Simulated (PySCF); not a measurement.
**C$_{10}$H$_{10}$Fe (charge +1, doublet): density, localisation and related maps**

```yaml
atoms:
  - { symbol: Fe, position_ang: [-0.0021, 0.0039, -0.0005] }
  - { symbol: C, position_ang: [1.2027, -0.0004, 1.7620] }
  - { symbol: C, position_ang: [0.3777, 1.1533, 1.7175] }
  - { symbol: C, position_ang: [-0.9805, 0.7245, 1.6558] }
  - { symbol: C, position_ang: [-0.9870, -0.7050, 1.6588] }
  - { symbol: C, position_ang: [0.3668, -1.1461, 1.7225] }
  - { symbol: C, position_ang: [1.2047, 0.0021, -1.7612] }
  - { symbol: C, position_ang: [0.3746, 1.1523, -1.7200] }
  - { symbol: C, position_ang: [-0.9818, 0.7178, -1.6585] }
  - { symbol: C, position_ang: [-0.9823, -0.7117, -1.6586] }
  - { symbol: C, position_ang: [0.3736, -1.1472, -1.7202] }
  - { symbol: H, position_ang: [2.2928, -0.0057, 1.7747] }
  - { symbol: H, position_ang: [0.7250, 2.1864, 1.7094] }
  - { symbol: H, position_ang: [-1.8565, 1.3715, 1.6212] }
  - { symbol: H, position_ang: [-1.8689, -1.3441, 1.6258] }
  - { symbol: H, position_ang: [0.7042, -2.1825, 1.7175] }
  - { symbol: H, position_ang: [2.2948, 0.0016, -1.7729] }
  - { symbol: H, position_ang: [0.7174, 2.1869, -1.7132] }
  - { symbol: H, position_ang: [-1.8606, 1.3611, -1.6260] }
  - { symbol: H, position_ang: [-1.8615, -1.3544, -1.6255] }
  - { symbol: H, position_ang: [0.7155, -2.1821, -1.7127] }
```

Geometry: PBE0-D3(BJ)/def2-SVP.

The calculation used DFT single point, gas phase, functional PBE0 in PySCF 2.14.0, density-fitted response routines.

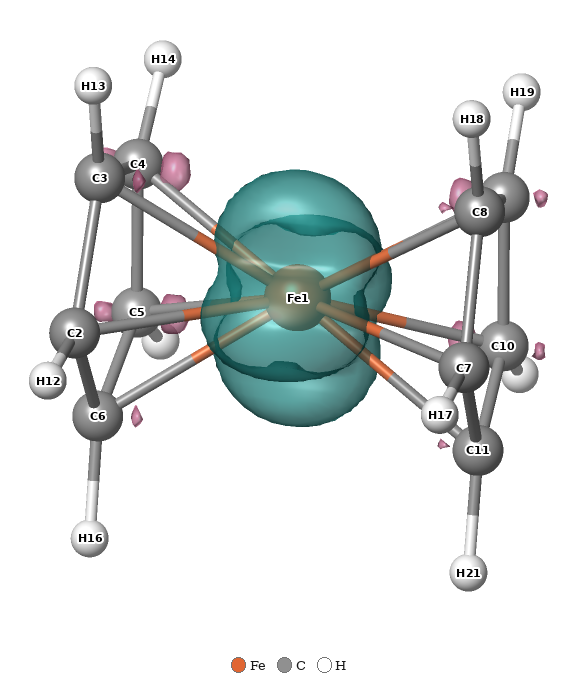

Figure 1. Isosurfaces of the spin density at +0.04 (teal) and −0.04 e/Å³ (pink), seen at a tilt.

> Describe the spin distribution.

The unpaired spin (1 electron) lies mostly on Fe1 (about 1.2), in electrons by Hirshfeld's partition.

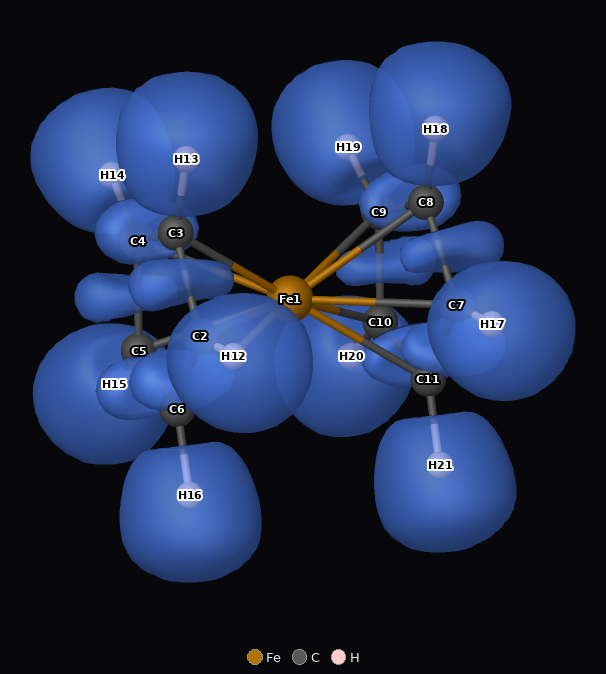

Figure 2. Isosurface of the electron localisation function at 0.8 (blue), seen at a tilt. Only the valence region is drawn (cores and ρ < 0.01 e/Å³ removed).

> Where are the electrons localised?

The ELF exceeds this value in ten regions between bonded C–C atoms (shared pairs) and ten regions around hydrogen nuclei. Along the contacts the grid gives the following. C–C (1.42 Å): the ELF peaks at about 0.95 between the atoms: localised, covalent bonding. C–Fe (2.05 Å): the ELF peaks at about 0.65 in the valence shell of C, 0.7 Å from its nucleus, and is about 0.25 at the midpoint.

Time and hardware: the PySCF run behind this (21 atoms in its input, one SCF iteration) took 6.3 min of wall time on one thread of Intel Xeon 6975P-C, with a peak memory of 1.3 GiB. The host was shared with other jobs.
